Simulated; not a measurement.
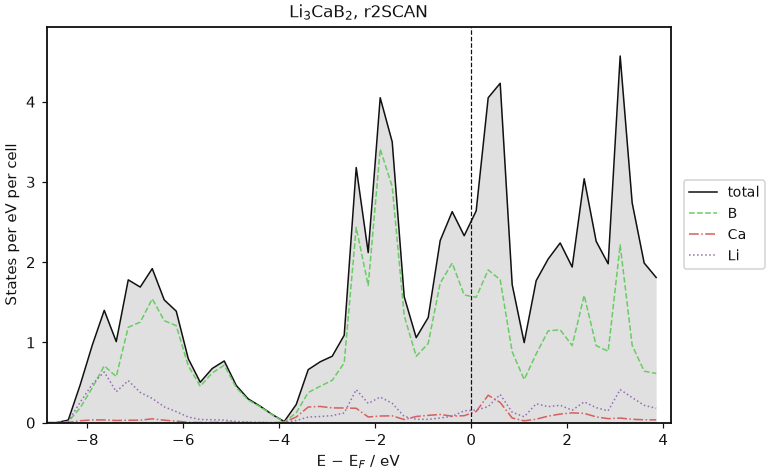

Density of states. Energies are counted from the Fermi level. The partial curves are projected on Löwdin-orthogonalised atomic shells; they sum to less than the total at higher energies, where shells without a projector contribute.

The material is Li₃CaB₂, space group P1 (No. 1), 6 atoms in the cell, a structure borrowed from another compound.

Level of theory: DFT with r2SCAN, PAW plane waves, no spin polarisation, 4×4×6 k mesh.

Question: What is the density of states at the Fermi level?

Answer: It is a metal. The density of states at the Fermi level is about 2.5 per eV and cell (mean within 0.25 eV), or 0.41 per atom.

Question: Which states dominate at the Fermi level?

Answer: By projected weight, the states within 0.3 eV of the Fermi level are B (85 %); the projections cover about 75 % of the total there.

The structure was built from a prototype or by substitution, so it need not be a known phase. The atoms aren't at rest in this cell (largest force 1.1 eV/Å), so the relaxed material can differ. The cell is at 9 GPa in this functional.

The run behind this (6 atoms in its input) took 1.7 min (wall time) on one thread (processor not recorded). The program was a development build.
